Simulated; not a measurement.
A series of calculations on C2H10Si2

### Relaxation

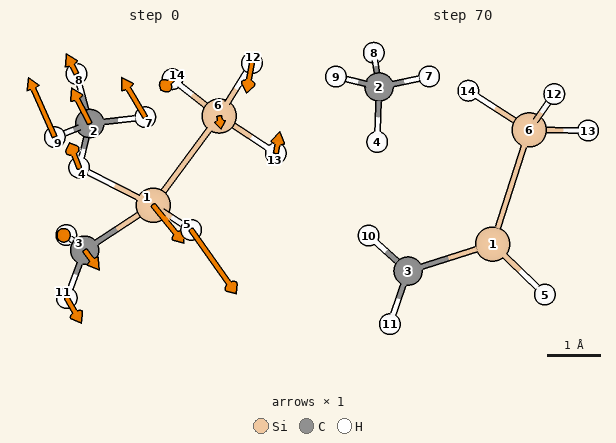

The structure of C₂H₁₀Si₂ (started from a transition state, displaced along its imaginary mode) before (left) and after (right) a relaxation, at one scale. The orange arrows give the displacements, at their true length.

Style: ball-and-stick. Shown from a free direction.

All numbers below come from RKS PBE0-D4/def2-TZVP. (force threshold 0.005 eV/Å; at most 200 steps)

> Summarise the run.

The atom that moves furthest after the best rigid fit is H5 (1.96 Å). By element the largest moves are H 1.96 Å, Si 1.09 Å, C 0.82 Å. Some distances before and after: Si1–C2 2.370 → 4.248 Å, Si1–H4 1.733 → 3.438 Å, C2–H7 1.160 → 1.090 Å, Si1–Si6 2.368 → 2.322 Å. Bonds break, among them: Si1–H4 (1.73 → 3.44 Å). Among the angles between lasting bonds that change: H4–C2–H9 97.2° → 109.5°, H4–C2–H7 119.5° → 109.6°, H5–Si1–Si6 110.4° → 118.5°. Among other motions, groups turn about Si1–Si6 by about 25°. After 56 accepted moves (70 points after the start) the energy has fallen by 1.510 eV. The largest force component goes from 4 to 0.0035 eV/Å. The line search rejected the trial steps at points 7, 19, 21, 22, 34, 38, 48, 54 and more of the run, counted from 0. The forces were under the threshold at step 64 (counted from 0), but the run went on from there. The run took 96 s on 8 threads of Arm Neoverse V2, with other jobs on the host.

### Relaxation

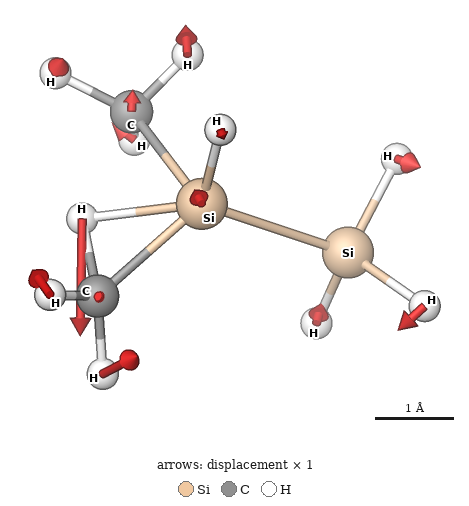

A relaxation of C₂H₁₀Si₂ (started from a transition state, displaced along its imaginary mode). The starting structure is drawn; red arrows show the displacements, at their true length. The two geometries are superimposed by the best rigid fit.

A ball-and-stick model, seen at a tilt.

The calculation used RKS PBE0-D4/def2-TZVP. (force threshold 0.005 eV/Å; at most 200 steps)

> Describe the change and its energy.

The energy falls by 2.972 eV in 18 accepted moves (20 points after the start). Largest force component: 4.2 eV/Å at the start, 0.0042 eV/Å at the end. The line search rejected the trial steps at points 10, 13 of the run, counted from 0. The forces were under the threshold at step 15 (counted from 0), but the run went on from there. The atom that moves furthest after the best rigid fit is an H atom (1.54 Å). Largest moves by element: H 1.54 Å, Si 0.32 Å, C 0.29 Å. Near-neighbour distances that change, for instance: C–H 1.656 → 3.317 Å, H–Si 1.710 → 2.486 Å, C–H 1.361 → 1.093 Å, C–Si 2.024 → 1.877 Å. Among the angles between lasting bonds that change: Si–C–H 63.4° → 110.9°, Si–C–H 90.2° → 111.2°, Si–C–H 125.0° → 110.6°.

### Reaction

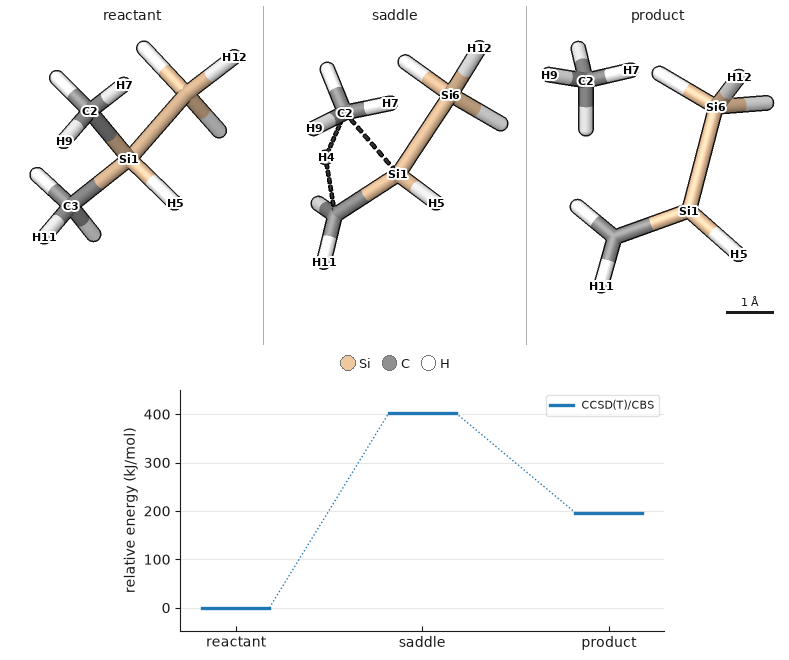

A reaction step of C₂H₁₀Si₂, with its energy diagram. The picture is a stick view, seen from a free direction. Dashed sticks mark bonds that form or break.

Stationary points at PBE0-D4/def2-TZVP, single-point energies with CCSD(T)/CBS (def2-TZVPP where no basis is named). The energies are electronic, without zero-point or thermal terms, and both ends are the minima reached downhill from the saddle, with any fragments still in contact. CCSD(T)/CBS stands for a frozen-core estimate: MP2 correlation extrapolated from def2-TZVPP and def2-QZVPP, CCSD(T) minus MP2 from the smaller set.

Q: Describe the step and its energetics.

A: Counted by bonded pieces, the reactant holds C₂H₁₀Si₂ and the product holds CH₄ + CH₆Si₂. From the reactant over the saddle to the product, a bond forms: C–H (3.32 → 1.35 → 1.09 Å). Bonds break: C–Si (1.88 → 2.20 → 4.25 Å), C–H (1.09 → 1.72 → 3.27 Å). The saddle has one imaginary mode, 1631i cm⁻¹. With CCSD(T)/CBS the barrier is 402.3 kJ/mol from the reactant and 205.6 kJ/mol from the product, and the product lies 196.6 kJ/mol above the reactant.
